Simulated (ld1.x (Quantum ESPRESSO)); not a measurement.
# Pseudopotential generation for Lu: PAW, PBE, part 2 of 2

Aim: build the potential from the settings below, then test how well it stands in for the atom: other configurations, scattering, ghost states and the plane-wave cutoff that it needs.

ld1.x (Quantum ESPRESSO) 7.5; PBE, scalar-relativistic. The steps go on from the part before.

## Step 3: Testing the new file in other configurations

Lu.test.in reads:

```
 &input
   title='Lu', zed=71., rel=1, dft='PBE', iswitch=2,
   config='[Xe] 4f14 5d1 6s0 6p0'
 /
 &test
   file_pseudo='Lu.UPF', nconf=8,
   configts(1)='4f14 5s2 5p6 5d1 6s0 6p0',
   configts(2)='4f14 5s2 5p6 5d1 6s2 6p0',
   configts(3)='4f14 5s2 5p6 5d1 6s1 6p0',
   configts(4)='4f14 5s2 5p6 5d0 6s0 6p0',
   configts(5)='4f13 5s2 5p6 5d2 6s2 6p0',
   configts(6)='4f14 5s2 5p6 5d0 6s2 6p0',
   configts(7)='4f13 5s2 5p6 5d0 6s0 6p0',
   configts(8)='4f13 5s2 5p6 5d2 6s1 6p0'
 /
```

Started as:

```
ld1.x < Lu.test.in > Lu.test.out
```

Lu.test.out, the pseudopotential blocks, each with the warnings that came before it:

```text
     ---------------------- Testing the pseudopotential ----------------------

     Lu
     scalar relativistic calculation

     atomic number is 71.00   valence charge is 25.00
     dft =SLA  PW   PBX  PBC   lsd =0 sic =0 latt =0  beta=0.20 tr2=1.0E-14
     mesh =1271 r(mesh) = 100.71756 xmin = -7.00 dx = 0.01250

     n l     nl             e AE (Ry)        e PS (Ry)    De AE-PS (Ry)
     4 3     4F   1(14.00)       -1.78679       -1.78680        0.00000
     1 0     5S   1( 2.00)       -5.56918       -5.56918        0.00000
     2 1     5P   1( 6.00)       -3.40536       -3.40536        0.00000
     3 2     5D   1( 1.00)       -1.10711       -1.10711        0.00000
     2 0     6S   1( 0.00)       -1.21097       -1.21097        0.00000
     3 1     6P   1( 0.00)       -0.83773       -0.83773       -0.00000

     eps = 3.1E-15  iter =  4

     Etot =  -29125.180370 Ry,  -14562.590185 Ha, -396268.266270 eV
     Etotps = -1078.324968 Ry,    -539.162484 Ha,  -14671.358600 eV

     Ekin =     982.504903 Ry,     491.252452 Ha,   13367.660202 eV
     Encl =   -1964.503777 Ry,    -982.251889 Ha,  -26728.435534 eV
     Ehrt =     503.327052 Ry,     251.663526 Ha,    6848.113416 eV
     Ecxc =    -599.653146 Ry,    -299.826573 Ha,   -8158.696684 eV
     (Ecc =    -120.150115 Ry,     -60.075058 Ha,   -1634.725598 eV)

     ---------------------- End of pseudopotential test ----------------------

     ---------------------- Testing the pseudopotential ----------------------

     Lu
     scalar relativistic calculation

     atomic number is 71.00   valence charge is 25.00
     dft =SLA  PW   PBX  PBC   lsd =0 sic =0 latt =0  beta=0.20 tr2=1.0E-14
     mesh =1271 r(mesh) = 100.71756 xmin = -7.00 dx = 0.01250

     n l     nl             e AE (Ry)        e PS (Ry)    De AE-PS (Ry)
     4 3     4F   1(14.00)       -0.70733       -0.70788        0.00055
     1 0     5S   1( 2.00)       -4.48772       -4.48768       -0.00004
     2 1     5P   1( 6.00)       -2.32704       -2.32697       -0.00008
     3 2     5D   1( 1.00)       -0.12857       -0.12833       -0.00024
     2 0     6S   1( 2.00)       -0.34244       -0.34244        0.00000
     3 1     6P   1( 0.00)       -0.09884       -0.10917        0.01033  !

     eps = 5.6E-15  iter = 20

     Etot =  -29126.697660 Ry,  -14563.348830 Ha, -396288.910042 eV
     Etotps = -1079.842750 Ry,    -539.921375 Ha,  -14692.009082 eV
     dEtot_ae =      -1.517289 Ry
     dEtot_ps =      -1.517782 Ry,   Delta E=       0.000493 Ry

     Ekin =     984.128294 Ry,     492.064147 Ha,   13389.747567 eV
     Encl =   -1992.751591 Ry,    -996.375796 Ha,  -27112.766624 eV
     Ehrt =     529.066345 Ry,     264.533172 Ha,    7198.314326 eV
     Ecxc =    -600.285798 Ry,    -300.142899 Ha,   -8167.304351 eV
     (Ecc =    -120.150115 Ry,     -60.075058 Ha,   -1634.725598 eV)

     ---------------------- End of pseudopotential test ----------------------

     ---------------------- Testing the pseudopotential ----------------------

     Lu
     scalar relativistic calculation

     atomic number is 71.00   valence charge is 25.00
     dft =SLA  PW   PBX  PBC   lsd =0 sic =0 latt =0  beta=0.20 tr2=1.0E-14
     mesh =1271 r(mesh) = 100.71756 xmin = -7.00 dx = 0.01250

     n l     nl             e AE (Ry)        e PS (Ry)    De AE-PS (Ry)
     4 3     4F   1(14.00)       -1.20018       -1.19953       -0.00065
     1 0     5S   1( 2.00)       -4.98116       -4.98049       -0.00067
     2 1     5P   1( 6.00)       -2.82057       -2.82003       -0.00054
     3 2     5D   1( 1.00)       -0.57837       -0.57795       -0.00042
     2 0     6S   1( 1.00)       -0.75043       -0.75040       -0.00003
     3 1     6P   1( 0.00)       -0.44222       -0.44518        0.00296

     eps = 6.6E-15  iter = 10

     Etot =  -29126.156336 Ry,  -14563.078168 Ha, -396281.544964 eV
     Etotps = -1079.301241 Ry,    -539.650621 Ha,  -14684.641475 eV
     dEtot_ae =      -0.975966 Ry
     dEtot_ps =      -0.976273 Ry,   Delta E=       0.000307 Ry

     Ekin =     983.626951 Ry,     491.813476 Ha,   13382.926447 eV
     Encl =   -1980.032550 Ry,    -990.016275 Ha,  -26939.715253 eV
     Ehrt =     517.089455 Ry,     258.544727 Ha,    7035.360438 eV
     Ecxc =    -599.985097 Ry,    -299.992548 Ha,   -8163.213108 eV
     (Ecc =    -120.150115 Ry,     -60.075058 Ha,   -1634.725598 eV)

     ---------------------- End of pseudopotential test ----------------------

     ---------------------- Testing the pseudopotential ----------------------

     Lu
     scalar relativistic calculation

     atomic number is 71.00   valence charge is 25.00
     dft =SLA  PW   PBX  PBC   lsd =0 sic =0 latt =0  beta=0.20 tr2=1.0E-14
     mesh =1271 r(mesh) = 100.71756 xmin = -7.00 dx = 0.01250

     n l     nl             e AE (Ry)        e PS (Ry)    De AE-PS (Ry)
     4 3     4F   1(14.00)       -2.66105       -2.68216        0.02111  !
     1 0     5S   1( 2.00)       -6.44622       -6.46158        0.01536  !
     2 1     5P   1( 6.00)       -4.26010       -4.27172        0.01161  !
     3 2     5D   1( 0.00)       -1.84397       -1.85259        0.00862  !
     2 0     6S   1( 0.00)       -1.80314       -1.80610        0.00297
     3 1     6P   1( 0.00)       -1.33444       -1.35026        0.01582  !

     eps = 6.8E-15  iter = 11

     Etot =  -29123.713530 Ry,  -14561.856765 Ha, -396248.308892 eV
     Etotps = -1076.854152 Ry,    -538.427076 Ha,  -14651.347125 eV
     dEtot_ae =       1.466840 Ry
     dEtot_ps =       1.470816 Ry,   Delta E=      -0.003976 Ry

     Ekin =     979.632908 Ry,     489.816454 Ha,   13328.584723 eV
     Encl =   -1940.754874 Ry,    -970.377437 Ha,  -26405.315238 eV
     Ehrt =     483.217172 Ry,     241.608586 Ha,    6574.504559 eV
     Ecxc =    -598.949359 Ry,    -299.474679 Ha,   -8149.121168 eV
     (Ecc =    -120.150115 Ry,     -60.075058 Ha,   -1634.725598 eV)

     ---------------------- End of pseudopotential test ----------------------

     Warning: n=1, l=0 expected 0 nodes, found 1
     Warning: n=2, l=1 expected 0 nodes, found 1
     Warning: n=3, l=2 expected 0 nodes, found 1
     Warning: n=4, l=3 expected 0 nodes, found 1
     ---------------------- Testing the pseudopotential ----------------------

     Lu
     scalar relativistic calculation

     atomic number is 71.00   valence charge is 25.00
     dft =SLA  PW   PBX  PBC   lsd =0 sic =0 latt =0  beta=0.20 tr2=1.0E-14
     mesh =1271 r(mesh) = 100.71756 xmin = -7.00 dx = 0.01250

     n l     nl             e AE (Ry)        e PS (Ry)    De AE-PS (Ry)
     4 3     4F   1(13.00)       -1.23343       -1.30153        0.06810  !
     1 0     5S   1( 2.00)       -4.79016       -4.81711        0.02694  !
     2 1     5P   1( 6.00)       -2.56246       -2.57675        0.01429  !
     3 2     5D   1( 2.00)       -0.20595       -0.21320        0.00725  !
     2 0     6S   1( 2.00)       -0.36812       -0.36625       -0.00187
     3 1     6P   1( 0.00)       -0.10219       -0.10404        0.00186

     eps = 6.0E-15  iter = 34

     Etot =  -29125.894740 Ry,  -14562.947370 Ha, -396277.985769 eV
     Etotps = -1079.015016 Ry,    -539.507508 Ha,  -14680.747179 eV
     dEtot_ae =      -0.714370 Ry
     dEtot_ps =      -0.690048 Ry,   Delta E=      -0.024322 Ry

     Ekin =     971.751904 Ry,     485.875952 Ha,   13221.358197 eV
     Encl =   -1970.252414 Ry,    -985.126207 Ha,  -26806.649722 eV
     Ehrt =     518.596727 Ry,     259.298363 Ha,    7055.867916 eV
     Ecxc =    -599.111232 Ry,    -299.555616 Ha,   -8151.323570 eV
     (Ecc =    -120.150115 Ry,     -60.075058 Ha,   -1634.725598 eV)

     ---------------------- End of pseudopotential test ----------------------

     ---------------------- Testing the pseudopotential ----------------------

     Lu
     scalar relativistic calculation

     atomic number is 71.00   valence charge is 25.00
     dft =SLA  PW   PBX  PBC   lsd =0 sic =0 latt =0  beta=0.20 tr2=1.0E-14
     mesh =1271 r(mesh) = 100.71756 xmin = -7.00 dx = 0.01250

     n l     nl             e AE (Ry)        e PS (Ry)    De AE-PS (Ry)
     4 3     4F   1(14.00)       -1.35774       -1.36941        0.01167  !
     1 0     5S   1( 2.00)       -5.14269       -5.14967        0.00697  !
     2 1     5P   1( 6.00)       -2.97040       -2.97529        0.00490
     3 2     5D   1( 0.00)       -0.67506       -0.67721        0.00216
     2 0     6S   1( 2.00)       -0.81217       -0.81270        0.00053
     3 1     6P   1( 0.00)       -0.48209       -0.48361        0.00152

     eps = 9.0E-15  iter = 11

     Etot =  -29126.311403 Ry,  -14563.155701 Ha, -396283.654753 eV
     Etotps = -1079.455975 Ry,    -539.727988 Ha,  -14686.746740 eV
     dEtot_ae =      -1.131033 Ry
     dEtot_ps =      -1.131007 Ry,   Delta E=      -0.000025 Ry

     Ekin =     983.136845 Ry,     491.568423 Ha,   13376.258214 eV
     Encl =   -1976.049680 Ry,    -988.024840 Ha,  -26885.525537 eV
     Ehrt =     513.217955 Ry,     256.608977 Ha,    6982.685996 eV
     Ecxc =    -599.761096 Ry,    -299.880548 Ha,   -8160.165413 eV
     (Ecc =    -120.150115 Ry,     -60.075058 Ha,   -1634.725598 eV)

     ---------------------- End of pseudopotential test ----------------------
```

2 tests gave no usable energy difference (4f13 5s2 5p6 5d0 6s0 6p0; 4f13 5s2 5p6 5d2 6s1 6p0); the test run stopped with "negative rho".

Excitation and ionisation energies from 4f14 5s2 5p6 5d1 6s0 6p0, with the error of the potential. A star marks tests that logged a warning.

```csv
valence configuration,charge,ΔE all-electron (eV),error AE − PS (meV)
4f14 5s2 5p6 5d1 6s2 6p0,0,-20.644,+6.7
4f14 5s2 5p6 5d1 6s1 6p0,+1,-13.279,+4.2
4f14 5s2 5p6 5d0 6s0 6p0,+3,19.957,-54
4f13 5s2 5p6 5d2 6s2 6p0 *,0,-9.719,-331
4f14 5s2 5p6 5d0 6s2 6p0,+1,-15.388,-0.3
```

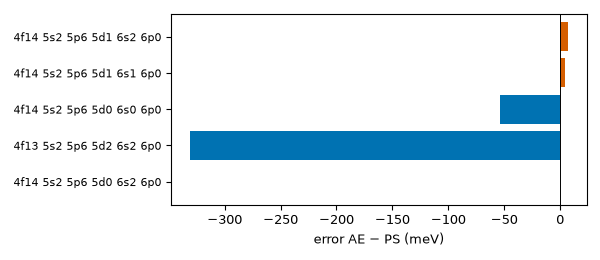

Error of the potential in each test configuration.

## Step 4: Scattering by logarithmic derivatives

Taken from the files of the generation run. The phase is arctan(r·u′/u) with u = r·R, unwrapped, with energies in Ry. A pole is an energy at which the radial function vanishes at the test radius. The pseudo phase is shifted by a multiple of π to meet the all-electron one at the reference energy. Levels narrower than the energy grid can be missing from the poles. Left out: p, where the overlap operator is not positive , so their phases aren't trusted. The last column is the largest difference on the grid between −1 and +1 Ry.

```tsv
channel	radius (bohr)	reference (Ry)	poles AE	poles PS	window around the reference with phases within 0.05 rad (Ry)	largest difference near zero (rad)
s	2.70	-1.21	-5.53, 1.59	-5.53, 1.65	below 4.3	0.003
d	2.70	-1.11	-0.33	-0.33, 2.80	below 1.9	0.000
f	2.70	-1.79	-1.76, 2.97	-1.76, 2.98	the whole range	0.000
```

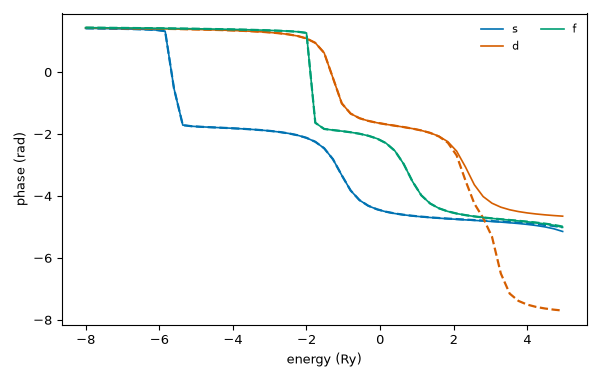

Phases by channel: all-electron solid, pseudo dashed.

## Step 5: Cutoff and ghost test in a Bessel basis

This step uses the generator's waves and projectors in a separate script. Basis: spherical Bessel functions vanishing at 20 bohr, q² up to the cutoff; potential fixed at the reference.

No cutoffs are read. The overlap operator is not positive in p (lowest eigenvalue -3.071), so the test is not defined there. The ghost test is not conclusive.

## Step 6: Outcome

The summary covers parts 1 to 2.

| quantity | value |
| --- | --- |
| cutoffs | not determined |
| bound ghosts | not determined |
| largest test error (AE − PS) | -331 meV, for 4f13 5s2 5p6 5d2 6s2 6p0 (this test logged a warning) (2 tests unsolved) |
| largest phase difference near zero energy, channels read | 0.003 rad |
| lowest eigenvalue of the overlap (Bessel basis) | -3.071 (p) |
| density cutoff estimated by the generator | 1020 Ry |

In words: The overlap operator is not positive definite in p, so a plane-wave run would break down once the basis is large enough. The worst unpolarised test, 4f13 5s2 5p6 5d2 6s2 6p0, is off by 331 meV on 9.7 eV; by total energies transferability rates as poor. The test run broke off, so later configurations gave nothing; the verdict rests on few tests. No cutoffs are read. Ghosts could not be judged. Near zero energy the phases of the channels with partial waves that could be evaluated agree within 0.003 rad. All of this concerns the isolated atom, not yet a solid.

The calculation behind this needed 3 s (wall time) on one thread of Arm Neoverse V1. The machine was shared, so the time is rough.
